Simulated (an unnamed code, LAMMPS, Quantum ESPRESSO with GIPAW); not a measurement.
# From 29Si NMR to local structure in Si8Ba4O20

The model is a silicate glass of 32 atoms, Si8Ba4O20, relaxed by DFT. Its 29Si parameters were calculated by GIPAW (PBE, shifts against TMS).

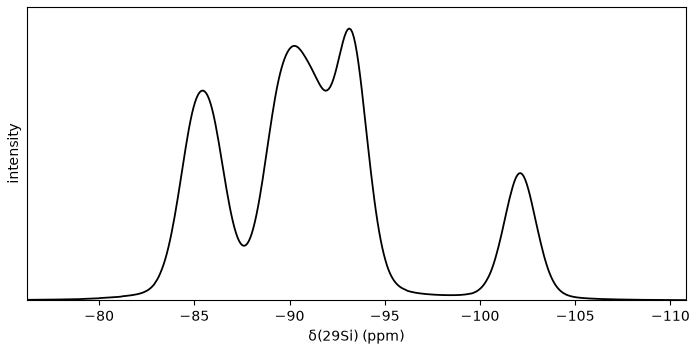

Simulated spectrum: 29Si MAS at 30 kHz, 18.8 T (159.2 MHz), lines broadened by 2 ppm; rigid lattice, with dipolar and J couplings left out. Well-separated maxima, weaker and overlapping ones left out (ppm: height): -85.5: 0.77, -90.2: 0.94, -93.1: 1.00, -102.1: 0.47.

```csv
line,δ_iso (ppm),span on the shift scale (ppm)
1,-84.9,61.7
2,-86.0,87.3
3,-89.3,74.8
4,-90.3,78.7
5,-91.4,47.9
6,-93.1,88.3
7,-93.3,79.7
8,-102.1,37.2
```

Q: Sort the Si atoms by their surroundings.

In the model: Q3: lines 1, 3, 4, 5, 6, 7; Q2: line 2; Q4: line 8. Some classes lie closer than the error of the calculation, or overlap, so these parameters alone don't settle every line.

```csv
atom,surroundings,further,mean bond (Å),bridge angle (°),δ_iso (ppm)
Si1,Q3,next 3 Si,1.649,126,-84.9
Si5,Q2,next 2 Si,1.658,126,-86.0
Si8,Q3,next 3 Si,1.641,136,-89.3
Si4,Q3,next 3 Si,1.637,137,-90.3
Si6,Q3,next 3 Si,1.654,131,-91.4
Si2,Q3,next 3 Si,1.629,136,-93.1
Si3,Q3,next 3 Si,1.648,140,-93.3
Si7,Q4,next 4 Si,1.637,143,-102.1
```

The mean 29Si shift falls with the number of bridging anions, by 4 to 12 ppm per bridge from Q2 to Q4, the order on which Qn assignments rest, though with so few atoms angles weigh in as well. Over the 6 sites of class Q3, δ_iso falls with the mean bridging angle, by 0.50 ppm for each degree (correlation -0.80; few points, so a rough guide). The shares of structural units belong to this one small cell, cooled at 20 K/ps, and are not those of a real glass. Spin-orbit coupling is missing, which matters for the heavy atoms and their light neighbours. The response used a single k-point, (¼, ¼, ¼). In tests on three oxide cells of about 25 atoms that left errors of 1 to 3.5 ppm on Si and Al, under 1 ppm on B, Li and H and 5 to 12 ppm on O (r.m.s., against a shifted 2×2×2 mesh); other nuclei were not tested. Spans missed by up to 10 ppm on Si and Al and by tens of ppm on O, so none are given for anions. The reference line of 29Si has a scatter of 1.4 ppm.

Wall times in the study that this comes from, which may hold more runs than are used here (PBE, BaSi2O5, 32 atoms, k-mesh 1×1×1, cutoff 50 Ry), all on 4 MPI ranks of Arm Neoverse V1, shared host:

| program | run | wall time |
| --- | --- | --- |
| Quantum ESPRESSO's pw.x | SCF | 2.7 min |
| Quantum ESPRESSO's gipaw.x | NMR shieldings | 16 min |

Each time is that of one step. Some steps read the files of earlier runs, which need not all be listed here.

[Logs are printed without paths, hosts, clocks, repeated set-up lines and the standing remarks that a program may print on its own settings, such as how far it seeks lower states.]

[Hosts, paths, dates, database ids (printed as entryN), source tags and the programs' standing remarks are cut or masked in the printed files.]

[Where a shifted k mesh is named, it is that of the shielding runs; field gradients and relaxations by the unnamed code can have run on the unshifted mesh.]

[This study's Quantum ESPRESSO runs used a patched development version (8.0dev).]
